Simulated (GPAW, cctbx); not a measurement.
# Structure factors of CaO by PBE, LDA, revPBE and r²SCAN

CaO (space group Fm3̄m, No. 225), a = 4.838 Å. The same cell was run with PBE, LDA, revPBE and r²SCAN in GPAW, and the bars show how far three structure factors of the conventional cell lie from those by PBE. The cell and the atoms were relaxed with PBE first. Core electrons are frozen as in free atoms, for r²SCAN as in those by PBE.

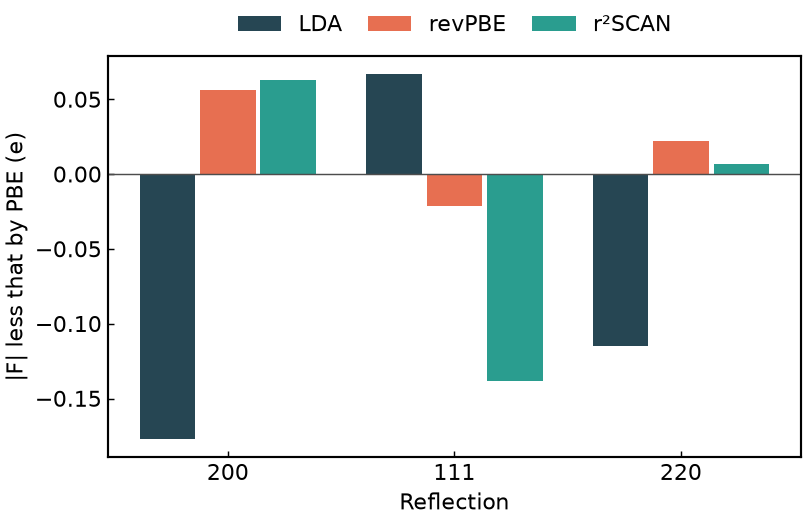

```
functional  F(200) (e)  F(111) (e)  F(220) (e)
       PBE      80.067      34.655      64.508
       LDA      79.890      34.722      64.393
    revPBE      80.123      34.634      64.530
    r²SCAN      80.130      34.517      64.515
```

The largest difference is −0.177 e, by LDA on 200. For comparison, bonding itself changes |F| of 200 by 1.694 e with PBE, so the choice of functional is a small correction to it.

Unless a measurement is named, the values are calculated.

Run times and hardware (CaO), on shared hosts:

| program | run | level | atoms | k-mesh | cutoff | hardware | runs | wall time |
| --- | --- | --- | --- | --- | --- | --- | --- | --- |
| GPAW | SCF and density | PBE | 2 | 7×7×7 | 550 eV | 4 MPI ranks of Arm Neoverse V1 | 1 | 5.1 s |
| cctbx | structure factors | – | – | – | – | 1 thread of Arm Neoverse V1 | 3 | 0.32 to 0.39 s each |
| GPAW | SCF and density | LDA | 2 | 7×7×7 | 550 eV | 4 MPI ranks of Arm Neoverse V1 | 1 | 4.7 s |
| GPAW | SCF and density | revPBE | 2 | 7×7×7 | 550 eV | 4 MPI ranks of Arm Neoverse V1 | 1 | 5.1 s |
| GPAW | SCF and density | r2SCAN | 2 | 7×7×7 | 550 eV | 4 MPI ranks of Arm Neoverse V1 | 1 | 7.2 s |

Each time is that of one step. Some steps read the files of earlier runs, which need not all be listed here.
